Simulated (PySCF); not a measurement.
```xyz
16
charge 0, multiplicity 1
C     2.7723    0.2112    0.1427
C     1.3533    0.7211    0.2348
O     1.0344    1.7623    0.8045
N     0.4811   -0.0618   -0.4467
C    -0.9759    0.1644   -0.6036
C    -2.1083   -0.6087   -0.1223
C    -1.7497   -0.7130   -1.5593
H     2.9340   -0.1553   -0.8864
H     3.5000    1.0253    0.2589
H     2.9567   -0.5445    0.8558
H     0.8858   -0.9479   -0.7300
H    -1.0888    1.1996   -0.6597
H    -3.0561   -0.1222    0.0959
H    -2.0273   -1.5412    0.4546
H    -1.2987   -1.6789   -1.8545
H    -2.3874   -0.1628   -2.2724
```

Geometry: a frame of a GFN2-xTB molecular-dynamics simulation, not a minimum.

What structure does this define?

The molecule is C5H9NO. Its SMILES string is `CC(=O)NC1CC1`. Independent rings (smallest set): 1 of 3 members. Among its groups: amide. Coordination, clear cases only: 1 C tetrahedral; 1 C trigonal planar; 1 N trigonal planar.

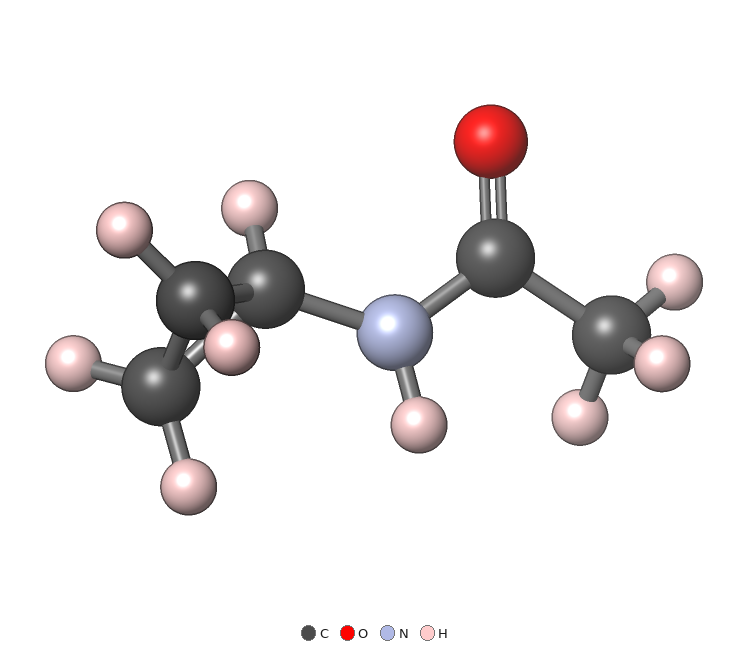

Time and hardware: the PBE0/pcSseg-1 NMR shielding run behind this (16 atoms in its input) took 52 s (wall time) on one thread (processor not recorded).
